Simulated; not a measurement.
# The band structure of GeS

A single layer of GeS with a rectangular cell, 2.4 Å from its lowest to its highest nuclei; a = 3.970 Å and b = 3.705 Å in the plane. These bands were calculated with the LDA functional (a plane-wave cutoff of 420 eV and 6 × 6 × 1 k-points). Dots are the computed points. Zero is the top of the valence band.

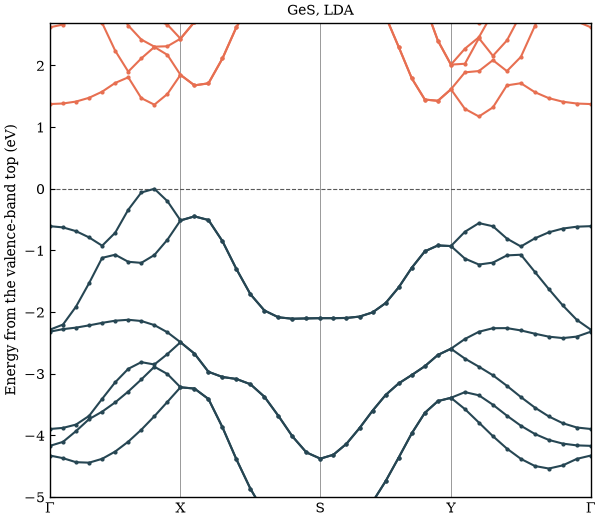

**Where on the path is the highest filled state?** Between X and Γ (about 20 % of the way from X).

**Where does the lowest empty state lie?** Between Y and Γ (about 20 % of the way from Y).

**Is the gap on this path direct, and how large is it?** Indirect, 1.17 eV; the smallest vertical gap is 1.36 eV.

Gaps from LDA tend to fall short of measured ones, often by a third or more. The run leaves out spin–orbit coupling, which splits some of these bands by up to a few tenths of an eV.

Run time: 16 s on 1 × NVIDIA H100 80GB HBM3 (shared by up to 6 runs) with 3 threads of AMD EPYC 7R13 (Zen 3), shared host (SCF and bands, LDA, GeS, 4 atoms, k-mesh 6×6×1, cutoff 420 eV).
